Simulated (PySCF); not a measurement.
# Excited-state calculation, with input and output: C₃H₉AlN₂Si₂

C₃H₉AlN₂Si₂, SMILES C#[C][AlH][N]1[SiH2]CN[SiH2]1, computed with TDDFT B3LYP/def2-SVPD, vertical, gas phase, core orbitals frozen in the response (PySCF 2.14.0).

The geometry comes from this level: GFN2-xTB. It belongs to a series of runs on one base structure; here: H on Al replaced by ethynyl.

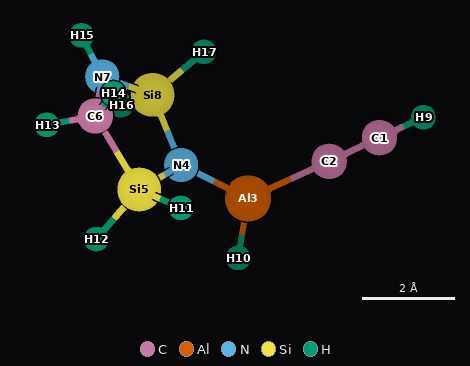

The input geometry (ball-and-stick view, seen at a tilt; atoms are numbered from 1 in the order of the input). Sticks mark near contacts.

## Input
```
{"job": {"kind": "uv", "xc": "B3LYP", "basis": "def2-SVPD", "nstates": 8, "ntriplets": 3}, "charge": 0, "multiplicity": 1}
C      4.303799    -0.162246     0.649562
C      3.328597    -0.317435    -0.053406
Al     1.743159    -0.557877    -1.159708
N      0.070497    -0.222776    -0.572525
Si    -1.227168    -1.323868    -0.214118
C     -2.350693    -0.179501     0.820468
N     -1.866570     1.168058     0.605424
Si    -0.391345     1.439683    -0.205791
H      5.158915    -0.029245     1.254572
H      1.884715    -1.013137    -2.622361
H     -0.720749    -2.466936     0.558626
H     -1.930377    -1.770330    -1.424610
H     -3.398858    -0.250676     0.513103
H     -2.318133    -0.435560     1.885823
H     -2.365556     1.885822     1.103701
H     -0.590451     2.187303    -1.457206
H      0.663220     2.060751     0.607460
```

The first line tells a small driver script what to run in PySCF; the rest is the geometry in Å.

Launched with:
```bash
OMP_NUM_THREADS=1 python <driver script> task.json out
```

## What the program printed
```
coarse grid: 15840 points
cycle   1  E = -1050.0441372595  dE =  7.485e-01  |g| = 7.845e-01  |ddm| = 7.892e+00
cycle   2  E = -1049.7806492696  dE =  2.635e-01  |g| = 1.288e+00  |ddm| = 2.805e+00
cycle   3  E = -1050.1818102499  dE = -4.012e-01  |g| = 1.789e-01  |ddm| = 1.626e+00
cycle   4  E = -1050.1892213756  dE = -7.411e-03  |g| = 7.471e-02  |ddm| = 3.568e-01
cycle   5  E = -1050.1903284724  dE = -1.107e-03  |g| = 4.119e-02  |ddm| = 1.245e-01
cycle   6  E = -1050.1907499001  dE = -4.214e-04  |g| = 9.547e-03  |ddm| = 5.354e-02
cycle   7  E = -1050.1907713565  dE = -2.146e-05  |g| = 3.425e-03  |ddm| = 1.524e-02
cycle   8  E = -1050.1907741669  dE = -2.810e-06  |g| = 3.688e-04  |ddm| = 4.118e-03
final grid: 139704 points
cycle   9  E = -1050.3339636481  dE = -2.605e-05  |g| = 4.212e-03  |ddm| = 9.249e-02
cycle  10  E = -1050.3339580151  dE =  5.633e-06  |g| = 6.450e-03  |ddm| = 1.416e-02
cycle  11  E = -1050.3339681711  dE = -1.016e-05  |g| = 8.115e-04  |ddm| = 8.118e-03
cycle  12  E = -1050.3339683235  dE = -1.523e-07  |g| = 2.426e-04  |ddm| = 1.250e-03
cycle  13  E = -1050.3339683345  dE = -1.103e-08  |g| = 1.252e-04  |ddm| = 4.100e-04
cycle  14  E = -1050.3339683381  dE = -3.609e-09  |g| = 4.277e-05  |ddm| = 1.801e-04
cycle  15  E = -1050.3339683386  dE = -4.634e-10  |g| = 1.526e-05  |ddm| = 7.102e-05
```

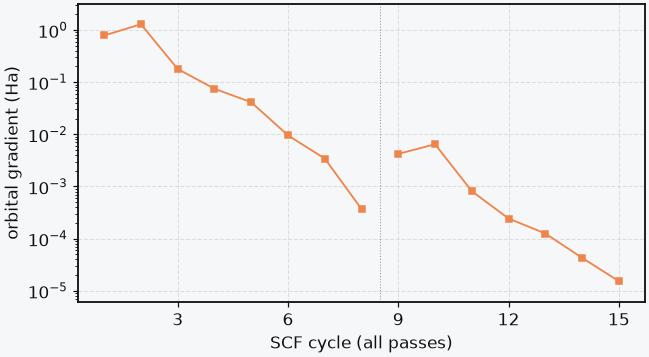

Convergence of the self-consistent field: orbital gradient against the SCF cycle. The dotted line marks the change from a coarse to the final integration grid. The first 8 cycles use a coarse grid, the final grid takes over at cycle 9, and the field converges after 15 cycles in all.

```
converged SCF energy = -1050.3339683386

Static polarisability (au): isotropic 120.277, principal 105.378 113.230 142.222

Singlet excitations
state   eV       nm        f      main configurations
  1   4.0708    304.6   0.00063   H->L 0.96
  2   4.2871    289.2   0.01182   H-1->L 0.95
  3   4.8943    253.3   0.00061   H-2->L 0.97
  4   5.2108    237.9   0.00162   H->L+1 0.95
  5   5.4456    227.7   0.03815   H-3->L 0.80
  6   5.5293    224.2   0.00172   H->L+2 0.76, H->L+3 0.12
  7   5.5947    221.6   0.01616   H-1->L+1 0.89
  8   5.9205    209.4   0.00891   H-4->L 0.74, H-5->L 0.23

Triplet excitations (Tamm-Dancoff, eV): 4.0268 4.1630 4.4821
```

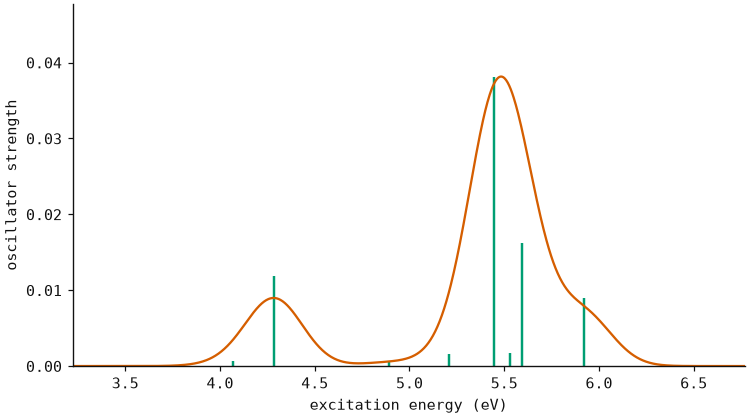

Computed excitations as sticks (degenerate states added up, dark ones marked on the axis), with a Gaussian envelope of 0.35 eV full width at half maximum, scaled to the tallest. Of the 8 states the lowest lies at 4.07 eV (f = 0.001); the strongest line is at 5.45 eV, or 228 nm (f = 0.038).

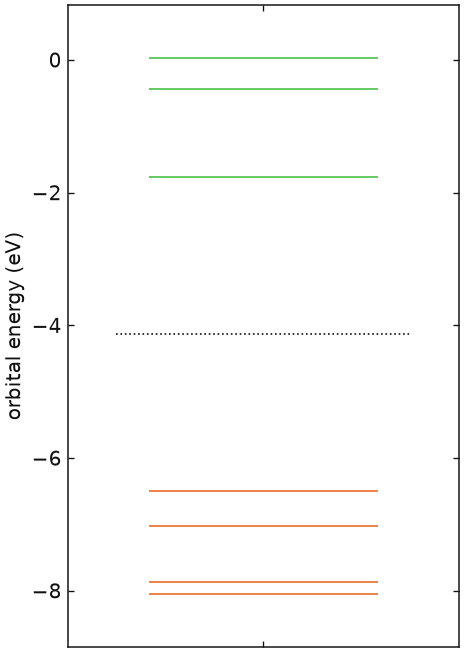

Orbital energies near the frontier; the dotted line parts filled from empty levels, and levels within 0.02 eV of each other stand side by side. Highest filled −6.49 eV, lowest empty −1.76 eV, 4.73 eV apart.

## Key numbers

| quantity | value |
| --- | --- |
| outcome | converged |
| total energy | −1050.333968 hartree |
| HOMO | −6.49 eV |
| LUMO | −1.76 eV |
| dipole moment | 1.62 D |
| mean polarisability | 120.28 a.u. |
| lowest singlet excitation | 4.07 eV |
| hardware | 1 CPU thread, shared host |
| wall time | 1.7 min |
| peak memory | 0.92 GiB |

Hardware: one thread of Arm Neoverse N1. The machine was shared with other jobs.
